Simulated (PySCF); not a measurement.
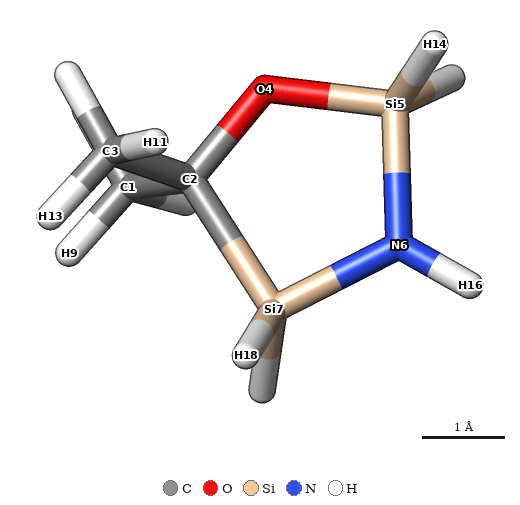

**Figure 1.** The input geometry (stick view, seen at a tilt; atoms are numbered from 1 in the order of the input).

# NMR shielding calculation, with input and output: C$_{3}$H$_{11}$NOSi$_{2}$

System: C$_{3}$H$_{11}$NOSi$_{2}$.
Method: GIAO PBE0/pcSseg-1 NMR shielding, non-relativistic, IEF-PCM acetonitrile (PySCF 2.14.0).

The geometry comes from this level: GFN2-xTB, coordinate held. Figures and captions count atoms from 1; the log counts them from 0 in places.

The input:
```
{"job": {"kind": "nmr", "xc": "PBE0", "basis": "pcSseg-1", "solvent": "acetonitrile", "every": 1, "pop": false}, "charge": 0, "multiplicity": 1}
C     -1.378706    -1.215533    -0.523343
C     -0.567300    -0.060617     0.057157
C     -1.455814     0.799555     0.951394
O     -0.154649     0.760230    -1.042709
Si     1.398961     1.043723    -1.355635
N      2.126234     0.120236    -0.063817
Si     1.014965    -0.675065     0.973301
H     -0.759925    -1.800623    -1.199852
H     -1.735999    -1.860358     0.276187
H     -2.233410    -0.835871    -1.082303
H     -0.892508     1.649977     1.328409
H     -2.307436     1.177053     0.386560
H     -1.819353     0.214832     1.793292
H      1.702825     2.463694    -1.199508
H      1.768293     0.485249    -2.653755
H      3.119885     0.066225     0.058379
H      1.124954    -2.135656     0.916393
H      1.061184    -0.174241     2.350050
```

The first line tells a small driver script what to run in PySCF; the rest is the geometry in Å.

Launched with:
```bash
OMP_NUM_THREADS=1 python <driver script> task.json out
```

Output:
```
coarse grid: 15480 points
cycle   1  E = -829.2236315587  dE =  8.095e-01  |g| = 7.989e-01  |ddm| = 3.791e+00
cycle   2  E = -829.0847335561  dE =  1.389e-01  |g| = 1.165e+00  |ddm| = 1.745e+00
cycle   3  E = -829.3463551452  dE = -2.616e-01  |g| = 1.025e-01  |ddm| = 1.181e+00
cycle   4  E = -829.3481082194  dE = -1.753e-03  |g| = 4.174e-02  |ddm| = 9.968e-02
cycle   5  E = -829.3484665598  dE = -3.583e-04  |g| = 1.076e-02  |ddm| = 3.833e-02
cycle   6  E = -829.3484871502  dE = -2.059e-05  |g| = 3.637e-03  |ddm| = 1.105e-02
cycle   7  E = -829.3484898739  dE = -2.724e-06  |g| = 2.819e-04  |ddm| = 3.098e-03
final grid: 138768 points
cycle   8  E = -829.3977604819  dE = -2.329e-05  |g| = 1.169e-02  |ddm| = 2.594e-02
cycle   9  E = -829.3977306988  dE =  2.978e-05  |g| = 1.726e-02  |ddm| = 2.067e-02
cycle  10  E = -829.3977875074  dE = -5.681e-05  |g| = 1.274e-03  |ddm| = 1.246e-02
cycle  11  E = -829.3977878528  dE = -3.454e-07  |g| = 1.935e-04  |ddm| = 1.197e-03
cycle  12  E = -829.3977878602  dE = -7.379e-09  |g| = 6.603e-05  |ddm| = 2.371e-04
cycle  13  E = -829.3977878610  dE = -8.611e-10  |g| = 2.233e-05  |ddm| = 6.970e-05
```

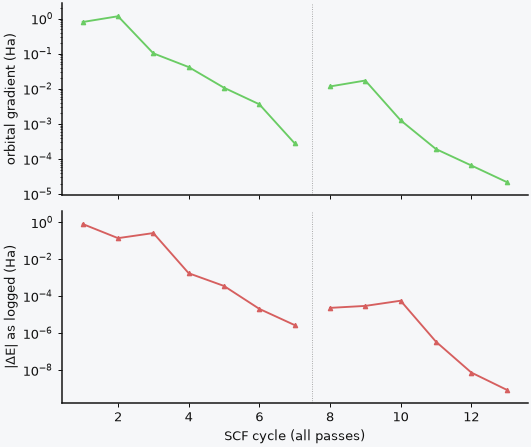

**Figure 2.** Convergence of the self-consistent field: orbital gradient and size of the energy change against the SCF cycle. The dotted line marks the change from a coarse to the final integration grid. The first 7 cycles use a coarse grid, the final grid takes over at cycle 8, and the field converges after 13 cycles in all.

```
converged SCF energy = -829.3977878610

GIAO shielding tensors (ppm)
atom      isotropic    diamagn.    paramagn.     s11        s22        s33       span
  0 C      154.784     247.824     -93.040    138.744    143.132    182.475     43.731
  1 C      114.757     246.668    -131.911     81.604     90.845    171.822     90.218
  2 C      154.900     247.779     -92.878    138.900    143.198    182.603     43.703
  3 O      270.173     400.358    -130.185    244.231    247.718    318.569     74.338
  4 Si     363.615     881.425    -517.810    328.883    349.713    412.249     83.366
  5 N      253.229     325.924     -72.695    213.507    239.689    306.492     92.984
  6 Si     372.795     881.814    -509.018    338.747    378.135    401.504     62.756
  7 H       30.064      31.062      -0.998     25.764     28.571     35.858     10.094
  8 H       30.357      30.523      -0.166     26.730     27.509     36.833     10.103
  9 H       30.153      30.486      -0.333     26.961     28.109     35.388      8.426
 10 H       30.068      31.048      -0.980     25.769     28.558     35.877     10.108
 11 H       30.157      30.482      -0.325     26.964     28.117     35.390      8.426
 12 H       30.354      30.500      -0.146     26.724     27.506     36.833     10.109
 13 H       26.347      29.729      -3.382     22.831     23.453     32.758      9.927
 14 H       26.349      29.729      -3.380     22.830     23.459     32.757      9.927
 15 H       31.368      30.321       1.047     22.511     26.191     45.403     22.892
 16 H       27.003      30.664      -3.661     23.979     24.666     32.364      8.385
 17 H       26.999      30.661      -3.662     23.975     24.651     32.372      8.396
```

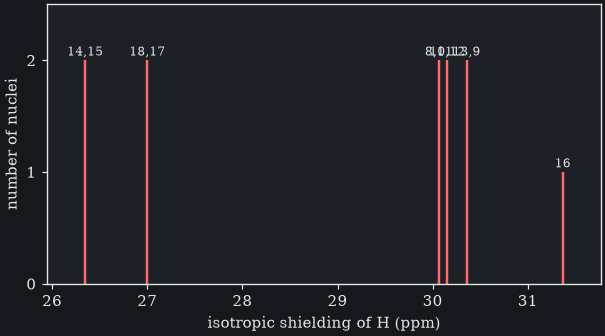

**Figure 3.** Isotropic shieldings of the hydrogen nuclei in this fixed geometry, labelled by atom number; shielding grows to the right, so chemical shift grows to the left. The least shielded is H14 (26.3 ppm), the most shielded H16 (31.4 ppm).

Results in brief:

```csv
quantity,value
outcome,converged
total energy,−829.397788 hartree
HOMO,−7.24 eV
LUMO,0.61 eV
dipole moment,1.76 D
"isotropic shielding, C",114.8 to 154.9 ppm
"isotropic shielding, O",270.2 ppm
"isotropic shielding, Si",363.6 to 372.8 ppm
"isotropic shielding, N",253.2 ppm
"isotropic shielding, H",26.3 to 31.4 ppm
hardware,"1 CPU thread, shared host"
wall time,27 s
peak memory,0.94 GiB
```

Hardware: one thread of Arm Neoverse V2. The machine was shared with other jobs.
